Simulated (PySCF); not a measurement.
**Run report: C2H5FSi, EPR calculation**

- system: C2H5FSi, multiplicity 3, SMILES F[C]C[SiH3]
- method: UKS B3LYP, IGLO-III on C F Si, pcH-1 on H, non-relativistic, mean-field spin-orbit, GIAO (PySCF 2.14.0)

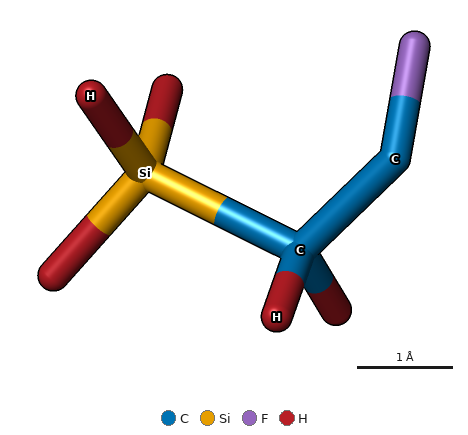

*The structure as given in the input (stick view, seen at a tilt).*

**Input file**
```
{"job": {"kind": "epr"}, "charge": 0, "multiplicity": 3}
C      1.598824     0.743434     0.371824
C      0.813822    -0.415669    -0.072098
Si    -1.070689    -0.131497     0.012838
F      1.284075     1.994176     0.104691
H      1.043860    -1.273575     0.582087
H      1.070540    -0.737620    -1.104081
H     -1.477040     0.944970    -0.936484
H     -1.758752    -1.402199    -0.367751
H     -1.460872     0.255327     1.400289
```

The first line tells a small driver script what to run in PySCF; the rest is the geometry in Å.

Launched with:
```bash
OMP_NUM_THREADS=1 python <driver script> task.json out
```

**Log**
```
UKS, coarse grid
  cycle   1  E = -468.47394643  |g| = 3.33e-01
  cycle   2  E = -468.43906791  |g| = 4.92e-01
  cycle   3  E = -468.51387854  |g| = 7.95e-02
  cycle   4  E = -468.51568115  |g| = 3.16e-02
  cycle   5  E = -468.51615405  |g| = 9.17e-03
  cycle   6  E = -468.51620436  |g| = 2.41e-03
  cycle   7  E = -468.51620940  |g| = 7.31e-04
UKS, final grid
  cycle   1  E = -468.51622617  |g| = 6.49e-04
  cycle   2  E = -468.51622620  |g| = 6.49e-04
  cycle   3  E = -468.51622639  |g| = 5.75e-05
  cycle   4  E = -468.51622639  |g| = 4.20e-05
  cycle   5  E = -468.51622639  |g| = 1.95e-05
E = -468.51622639 Eh   <S^2> = 2.0050 (exact 2.0000)
g shifts (ppm)      1          2          3
  rmc          -200       -200       -200
  gc             30        -30          3
  oz_so         -67       1172       1218
  total        -237        943       1022
hyperfine (MHz)  atom isotope    a_iso     a_fc   dipolar eigenvalues
    0   13C     366.14     366.22    -74.52     14.90     59.62
    1   13C      25.53      25.53     -6.88     -6.73     13.62
    2  29Si     -42.05     -42.12     -9.17      4.42      4.74
    3   19F     244.58     244.57   -229.22    101.37    127.85
    4    1H      19.56      19.56     -6.61     -5.51     12.12
    5    1H      78.31      78.30     -6.15     -3.25      9.40
    6    1H      -0.23      -0.23     -1.96     -1.30      3.26
    7    1H       9.24       9.24     -1.51     -0.91      2.42
    8    1H      -1.34      -1.35     -2.24     -1.53      3.77
zero-field splitting (cm-1)  D = 1.6450  E = 0.0959  (spin-spin 0.6576, spin-orbit 0.9990)
```

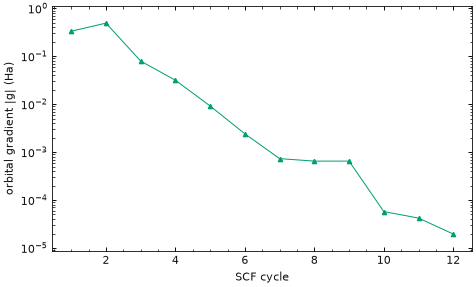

*Convergence of the self-consistent field: orbital gradient |g| against the SCF cycle.*

All cycles printed in the log are drawn one after another.

**Key numbers**

```json
{"quantity": "outcome", "value": "converged"}
{"quantity": "total energy", "value": "−468.516226 hartree"}
{"quantity": "⟨S²⟩", "value": "2.005"}
{"quantity": "isotropic g", "value": "2.0029"}
{"quantity": "hardware", "value": "1 CPU thread, shared host"}
{"quantity": "wall time", "value": "28 s"}
{"quantity": "peak memory", "value": "0.6 GiB"}
```

Hardware: one thread of Arm Neoverse V1. The machine was shared with other jobs.
